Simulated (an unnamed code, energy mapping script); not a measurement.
# NaCrBr3 in a distorted perovskite structure: exchange couplings from total energies (octahedra turned by 18°)

How strongly do the moments of NaCrBr3 in a distorted perovskite structure couple under PBEsol+U (3.32 eV)? The plan is to run several orders and fit a Heisenberg model.

Calculated with the unnamed code; PBEsol with U = 3.32 eV on Cr d, ortho-atomic projectors; plane waves, U on orthogonalised atomic orbitals unless named otherwise, collinear spin, no spin–orbit coupling.

### 1. Set-up

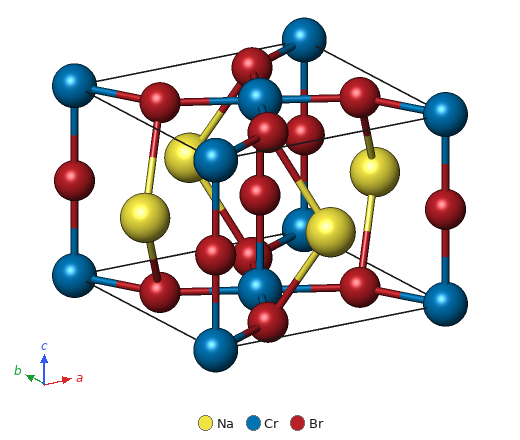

The starting structure, seen from a free direction (sodium yellow, chromium blue, bromine red). Some periodic images of atoms are drawn too.

Structure file:

```cif
data_structure
_symmetry_space_group_name_H-M 'P4/mbm'
_symmetry_Int_Tables_number 127
_cell_length_a 6.9852
_cell_length_b 6.9852
_cell_length_c 5.1935
_cell_angle_alpha 90.000
_cell_angle_beta 90.000
_cell_angle_gamma 90.000
_cell_volume 253.41
loop_
_atom_site_label
_atom_site_type_symbol
_atom_site_symmetry_multiplicity
_atom_site_Wyckoff_symbol
_atom_site_fract_x
_atom_site_fract_y
_atom_site_fract_z
_atom_site_occupancy
Na1 Na 2 c 0.00000 0.50000 0.50000 1
Cr1 Cr 2 a 0.00000 0.00000 0.00000 1
Br1 Br 2 b 0.00000 0.00000 0.50000 1
Br2 Br 4 g 0.33123 0.16877 0.00000 1
```

This cell was built for the study (perovskite prototype, lattice guessed from radii), not taken from an experiment; the compound need not form in this structure.

The parent cell was relaxed beforehand in the unnamed code under PBEsol with U = 3.15 eV on Cr d, ortho-atomic projectors, from parallel moments.

This cell differs from the relaxed one by: octahedra turned by 18°. The bonds from the magnetic cation to the anions keep their length, so the cell shrinks in the plane.

The U corrects the self-interaction that lets semilocal functionals spread d and f electrons too far. Its value here is typed, not computed.

### 2. A run to fix the orbital filling

A corrected shell can settle in several orbital fillings. One parallel run, with an occupation width a fifth wider than the orders use, therefore is to supply the occupation matrices. All orders start from them.

Contents of input.yaml:

```yaml
crystal:
  lattice:
    - [4.9392995072, 4.9392995072, 0.0]
    - [-4.9392995072, 4.9392995072, 0.0]
    - [0.0, 0.0, 5.193486846]
  atoms:
    - { symbol: Na, position: [0.0, 0.5, 0.5] }
    - { symbol: Na, position: [0.5, 0.0, 0.5] }
    - { symbol: Cr, position: [0.0, 0.0, 0.0], spin: 3.0 }
    - { symbol: Cr, position: [0.5, 0.5, 0.0], spin: 3.0 }
    - { symbol: Br, position: [0.0, 0.0, 0.5] }
    - { symbol: Br, position: [0.5, 0.5, 0.5] }
    - { symbol: Br, position: [0.331229924, 0.168770076, 0.0] }
    - { symbol: Br, position: [0.668770076, 0.831229924, 0.0] }
    - { symbol: Br, position: [0.168770076, 0.668770076, 0.0] }
    - { symbol: Br, position: [0.831229924, 0.331229924, 0.0] }
magnetization:
  spin_polarized: true
kpoints:
  mp_grid: { grid: [5, 5, 7] }
hamiltonian:
  xc: pbesol
  hubbard:
    sites: [{ species: Cr, l: d, u_eff: 3.32 }]
    projectors: ortho-atomic
scf:
  occupations: { method: fermi_dirac, width: 0.06 }
output:
  eigenvalues: true
```

Run with:

```sh
$ dft run input.yaml --threads 4 --pin off --max-ram 8192MiB --backend cpu --events-out ev --progress --plain --runs-dir out
```

Numbers of over 12 decimals in the logs are rounded to 6 here.

The program printed:

```text
Engine: dft, aarch64-unknown-linux-gnu
Pseudopotentials: kind: paw
Pseudopotential: Na, paw, valence charge 9, recommended cutoff 420 eV (normal), Na.paw
Pseudopotential: Cr, paw, valence charge 14, recommended cutoff 420 eV (normal), Cr.paw
Pseudopotential: Br, paw, valence charge 7, recommended cutoff 420 eV (normal), Br.paw
Functional definition: PBEsol
  exchange = pbesol_x
  correlation = pbesol_c
Crystal: 10 atoms, lattice volume = 253.408 Å³
Basis set: ecut = 420 eV, 4965 PW (Γ)
Bands: 57, of which v1, the nominal top of the filled ones, is band 44 counted from 1 (43 counted from 0)
Symmetry: 16 space group operations
Space group: P4/mbm (ITA 127), of the structure as read, at distance tolerance 6.3e-5 Å
Magnetic group: BNS 127.387 (UNI 1047), of the structure as read, at distance tolerance 6.3e-5 Å
k-points: 24 of 175
Non-local potential: Na, projectors of the file, l = 0: 3, l = 1: 2, l = 2: 1
Non-local potential: Cr, projectors of the file, l = 0: 3, l = 1: 2, l = 2: 3, l = 3: 1
Non-local potential: Br, projectors of the file, l = 0: 2, l = 1: 2, l = 2: 2
PAW form: soft (Blöchl's): semilocal exchange-correlation on the pseudo side does not see the compensation charge
PAW frozen core: Na, regenerated for the run's functional, and the local potential with it (the file was generated under x = pbe(κ = 0.804, μ = 0.219515), c = pbe(β = 0.066725))
PAW frozen core: Cr, regenerated for the run's functional, and the local potential with it (the file was generated under x = pbe(κ = 0.804, μ = 0.219515), c = pbe(β = 0.066725))
PAW frozen core: Br, regenerated for the run's functional, and the local potential with it (the file was generated under x = pbe(κ = 0.804, μ = 0.219515), c = pbe(β = 0.066725))
PAW one-centre angular grid: Na, 110 points (default); XC on 64 Gauss nodes
PAW one-centre angular grid: Cr, 590 points (default); XC on 64 Gauss nodes
PAW one-centre angular grid: Br, 110 points (default); XC on 64 Gauss nodes
Initial density: superposition of atomic densities (chi_scale 0.1, normalization cell, long waves kept (reshape's long-wave potential 0.00 eV rms))
Starting moments: Σ|m| = 6 μB on 2 of 10 sites
Initial wavefunctions: pseudopotential atomic-orbital guess
Functional: x = pbesol(κ = 0.804, μ = 0.123457), c = pbesol(β = 0.046)
SCF iter   1: F=—  HF=-26076.338060 eV  |F-HF|=—  |Δ(HF+E_count)|=         —  Δρ=5.63e-2 (↑5.63e-2 ↓2.24e-2)  dr2=1.13e1  dr2_m=1.95e0  M=8.000 μB ∫|m|=8.800 μB  β_m=1.00  ethr=3.10e-3  ⟨swp⟩=8.2  Hψ=11854  notcnv=0  defer=15
preconditioner: auto → Kerker (q_TF=auto, 2.287 Å⁻¹)  [metal: Δε(μ)=0.054 eV  Ē_g=8.821 eV  σ=0.060 eV  W_gap=0.21  n_scr=46 (ndim 8)  ℏωp=17.5 eV  f_vac=0.000  D(μ)=2.11/eV (n_scr^D=6)]
[...]
Symmetry: 8 space group operations
k-points: 28 of 175
[...]
Starting moments: Σ|m| = 6 μB on 2 of 10 sites; this step starts from the density that it was given
[...]
spin=Collinear: Kerker preconditioning applied to the charge; magnetization (m = ρ↑ − ρ↓) channel mixes plain (no charge-response kernel on spin).
[...]
an SCF along what the orbitals of the run's state read of its open shells (or to have them read: on a GPU, or by another smearing), with 8 of the crystal's symmetry operations given up (28 k-points in place of 24), reached no lower state that the run goes on to. This is no proof of a minimum
k-points: 36 of 175
[...]
spin=Collinear: Kerker preconditioning applied to the charge; magnetization (m = ρ↑ − ρ↓) channel mixes plain (no charge-response kernel on spin).
[...]
an SCF along what the orbitals of the run's state read of its open shells (or to have them read: on a GPU, or by another smearing), with 8 of the crystal's symmetry operations given up (36 k-points in place of 24), reached no lower state that the run goes on to. This is no proof of a minimum
SCF converged after 16 iterations
Magnetization: 8.0000 μB (48.0000 up, 40.0000 down)
Absolute magnetization: 8.8730 μB (∫|ρ↑−ρ↓|, with the PAW one-centre terms)
Spin contamination: 0.2563 ħ² per cell (⟨S²⟩ above its minimum at these occupations)
Per-site moments (μB) at R_I (Å): [(0.00446261, 1.272927), (0.00446261, 1.272927), (3.687675, 1.071157), (3.687675, 1.071157), (-0.042919, 1.071157), (-0.042919, 1.071157), (-0.061770, 1.071157), (-0.061770, 1.071157), (-0.061770, 1.071157), (-0.061770, 1.071157)]
Free energy (F): -26075.219874 eV
Harris-Foulkes:  -26075.219874 eV  (|F-HF|=1.42e-8)
Internal energy: -26075.201668 eV  (E = F + TS)
E sigma→0 (E₀):  -26075.210771 eV
Entropy (-TS):   -0.018207 eV (-1.821 meV/atom)
Fermi energy:    5.336086 eV
--- Per-component energies (eV) ---
  E_band       = -1136.118488
  E_kinetic    = 1730.645996
  E_local      = -8507.025242  (includes V_loc(G=0)·N_el)
  E_nonlocal   = 831.711456
  E_hartree    = 3267.872563
  E_xc         = -1921.003331
  E_vxc        = -1074.453271  (∫ρ·V_xc dr)
  E_hubbard    = 2.485067  (on-site DFT+U / exact-exchange correction)
  E_vhub       = -10.873197  (the Hubbard potential's part of the band-sum identity)
  E_paw        = -16070.181451  (= ΣΔE_a)
  E_vpaw       = -641.868502  (= ΣTr[D̂ρ^β])
  E_aug_tail   = 0.000692  (compensation charges beyond the density's cutoff)
  E_ewald      = -5410.690426
  E_core_change = 0.983009  (= ΣΔE_core)
  E_smearing   = -0.018207  (= −TS)
  E_closure    = 0.000000  (closes the sum)
  Σ components = -26075.219874   (vs F -26075.219874, Δ=0.00e0)
--- Band table (eV; the first three rows and the last of 48) ---
  k-point 0 ↑: bands = [... 40 lower, 3.0206, 3.1569, 3.6990, 3.6990, 3.7542, 3.7542, 4.0419, 4.1998, ... 9 higher]
  k-point 1 ↑: bands = [... 40 lower, 3.1907, 3.1907, 3.7005, 3.7005, 3.7438, 3.7438, 4.3958, 4.5092, ... 9 higher]
  k-point 2 ↑: bands = [... 40 lower, 3.5120, 3.5120, 3.6999, 3.6999, 3.7288, 3.7288, 4.4004, 5.0527, ... 9 higher]
  k-point 23 ↓: bands = [... 40 lower, 8.7521, 8.8576, 9.2738, 9.4181, 9.4237, 9.4312, 9.5245, 9.5350, ... 9 higher]
Occupation matrices written to <dir>
```

It took 4.8 min on 4 threads of Arm Neoverse N1, shared host; peak memory 2.5 GiB; 17 min of CPU time.

Read from the output:

```yaml
final_state: ferromagnetic
electrons_in_the_corrected_shells: 4.772, 4.772 e
largest_moment: 3.688 μB
```

### 3. Parallel start in cell A (10 atoms)

The parallel order is the zero of energy for this cell and mesh.

This run holds the same structure in another cell (a 6.985 → 5.193 Å, c 5.193 → 6.985 Å).

Contents of input.yaml:

```yaml
crystal:
  lattice:
    - [0.0, 0.0, 5.193486846]
    - [4.9392995072, 4.9392995072, 0.0]
    - [-4.9392995072, 4.9392995072, 0.0]
  atoms:
    - { symbol: Na, position: [0.5, 0.0, 0.5] }
    - { symbol: Na, position: [0.5, 0.5, 0.0] }
    - { symbol: Cr, position: [0.0, 0.0, 0.0], spin: 3.0 }
    - { symbol: Cr, position: [0.0, 0.5, 0.5], spin: 3.0 }
    - { symbol: Br, position: [0.5, 0.0, 0.0] }
    - { symbol: Br, position: [0.5, 0.5, 0.5] }
    - { symbol: Br, position: [0.0, 0.331229924, 0.168770076] }
    - { symbol: Br, position: [0.0, 0.668770076, 0.831229924] }
    - { symbol: Br, position: [0.0, 0.168770076, 0.668770076] }
    - { symbol: Br, position: [0.0, 0.831229924, 0.331229924] }
magnetization:
  spin_polarized: true
kpoints:
  mp_grid: { grid: [7, 5, 5] }
hamiltonian:
  xc: pbesol
  hubbard:
    sites:
      - { species: Cr, l: d, u_eff: 3.32 }
      - { site: 2, l: d, u_eff: 3.32, starting_ns: [{ spin: up, occupation_matrix: cr3_major }, { spin: down, occupation_matrix: cr3_minor }] }
      - { site: 3, l: d, u_eff: 3.32, starting_ns: [{ spin: up, occupation_matrix: cr4_major }, { spin: down, occupation_matrix: cr4_minor }] }
    projectors: ortho-atomic
    occupation_matrices:
      cr3_major:
        matrix:
          - [0.726, 0.0, 0.0, 0.0, 0.0]
          - [0.0, 0.994, 0.0, 0.0, 0.0]
          - [0.0, 0.0, 0.994, 0.0, 0.0]
          - [0.0, 0.0, 0.0, 0.816, 0.135]
          - [0.0, 0.0, 0.0, 0.135, 0.886]
      cr3_minor:
        matrix:
          - [0.119, 0.0, 0.0, 0.0, 0.0]
          - [0.0, 0.038, 0.0, 0.0, 0.0]
          - [0.0, 0.0, 0.038, 0.0, 0.0]
          - [0.0, 0.0, 0.0, 0.1, -0.038]
          - [0.0, 0.0, 0.0, -0.038, 0.062]
      cr4_major:
        matrix:
          - [0.726, 0.0, 0.0, 0.0, 0.0]
          - [0.0, 0.994, 0.0, 0.0, 0.0]
          - [0.0, 0.0, 0.994, 0.0, 0.0]
          - [0.0, 0.0, 0.0, 0.816, -0.135]
          - [0.0, 0.0, 0.0, -0.135, 0.886]
      cr4_minor:
        matrix:
          - [0.119, 0.0, 0.0, 0.0, 0.0]
          - [0.0, 0.038, 0.0, 0.0, 0.0]
          - [0.0, 0.0, 0.038, 0.0, 0.0]
          - [0.0, 0.0, 0.0, 0.1, 0.038]
          - [0.0, 0.0, 0.0, 0.038, 0.062]
scf:
  occupations: { method: fermi_dirac, width: 0.05 }
output:
  eigenvalues: true
```

The program printed:

```text
[...]
Crystal: 10 atoms, lattice volume = 253.408 Å³
Basis set: ecut = 420 eV, 4965 PW (Γ)
Bands: 57, of which v1, the nominal top of the filled ones, is band 44 counted from 1 (43 counted from 0)
Symmetry: 16 space group operations
[...]
k-points: 24 of 175
[...]
Starting moments: Σ|m| = 6 μB on 2 of 10 sites
[...]
SCF iter   1: F=—  HF=-26076.744558 eV  |F-HF|=—  |Δ(HF+E_count)|=         —  Δρ=5.44e-2 (↑5.44e-2 ↓2.28e-2)  dr2=9.64e0  dr2_m=1.99e0  M=8.000 μB ∫|m|=8.844 μB  β_m=1.00  ethr=3.10e-3  ⟨swp⟩=8.4  Hψ=11882  notcnv=0  defer=16
[...]
SCF iter  15: F=-26075.217142 eV  HF=-26075.217141 eV  |F-HF|=1.89e-9  |Δ(HF+E_count)|=   4.45e-8  Δρ=1.48e-6 (↑1.48e-6 ↓1.41e-6)  dr2=3.28e-8  dr2_m=2.42e-10  M=8.000 μB ∫|m|=8.885 μB  ethr=1.14e-10  ⟨swp⟩=11.5  Hψ=8342  notcnv=0
SCF 1 converged in 15 iterations: F = -26075.217142 eV  dr2 = 3.28e-8
[...]
SCF converged after 15 iterations
Magnetization: 8.0000 μB (48.0000 up, 40.0000 down)
Absolute magnetization: 8.8734 μB (∫|ρ↑−ρ↓|, with the PAW one-centre terms)
[...]
Per-site moments (μB) at R_I (Å): [(0.00446619, 1.272927), (0.00446619, 1.272927), (3.687730, 1.071157), (3.687730, 1.071157), (-0.043061, 1.071157), (-0.043061, 1.071157), (-0.061739, 1.071157), (-0.061739, 1.071157), (-0.061739, 1.071157), (-0.061739, 1.071157)]
Free energy (F): -26075.217142 eV
[...]
Internal energy: -26075.204947 eV  (E = F + TS)
E sigma→0 (E₀):  -26075.211044 eV
Entropy (-TS):   -0.012194 eV (-1.219 meV/atom)
Fermi energy:    5.337894 eV
[...]
--- Specified on-site occupations, and those of the state reported ---
  electrons in the specified blocks: 9.5460 specified, 9.5443 found
  site 3 (l=d) ↑: largest change of an orbital's occupation 0.0014; electrons 4.4160 specified, 4.4159 found; spectral distance 0.0009
[...]
site 3 (l=d) ↓: largest change of an orbital's occupation 0.0003; electrons 0.3570 specified, 0.3563 found; spectral distance 0.0004
[...]
--- Band table (eV; the first three rows and the last of 48) ---
  k-point 0 ↑: bands = [... 40 lower, 3.0204, 3.1580, 3.6993, 3.6993, 3.7541, 3.7541, 4.0438, 4.2016, ... 9 higher]
  k-point 1 ↑: bands = [... 40 lower, 3.0584, 3.1213, 3.4957, 3.6897, 3.7032, 3.7856, 4.1347, 4.1935, ... 9 higher]
  k-point 2 ↑: bands = [... 40 lower, 3.1485, 3.2958, 3.5248, 3.5700, 3.6431, 3.8014, 4.1722, 4.1784, ... 9 higher]
  k-point 23 ↓: bands = [... 40 lower, 8.7524, 8.8579, 9.2737, 9.4179, 9.4238, 9.4309, 9.5258, 9.5365, ... 9 higher]
Occupation matrices written to <dir>
```

Wall time 36 s (4 threads); peak memory 1.1 GiB; 2.2 min of CPU time.

Spin moment in the sphere by atom:

```
atom  spin moment in the sphere (μB)
 Na1                            0.00
 Na2                            0.00
 Cr3                            3.69
 Cr4                            3.69
 Br5                           -0.04
 Br6                           -0.04
 Br7                           -0.06
 Br8                           -0.06
 Br9                           -0.06
Br10                           -0.06
```

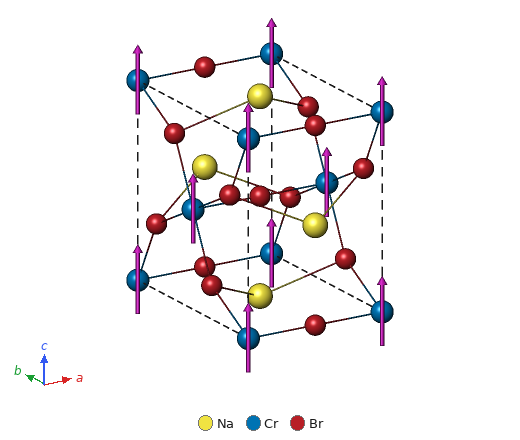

Spin moment in the sphere as arrows, the longest 3.69 μB. Up and down stand for the sign. Arrows give size and sign along the axis of quantisation, drawn up and down the page. Some periodic images of atoms are drawn too.

The run ends ferromagnetic.

[end of part 1 of 2]

[Logs and program files are shortened in this print: banners, set-up blocks, solver, clock and traceback lines can be left out without a mark of their own.]

[Logs are printed without paths, hosts, clocks, repeated set-up lines and the standing remarks that a program may print on its own settings, such as how far it seeks lower states.]

[Hosts, paths, dates, database ids (printed as entryN), source tags and the programs' standing remarks are cut or masked in the printed files.]

[Where a cell is said to come from a database of computed structures, the database is the Materials Project.]
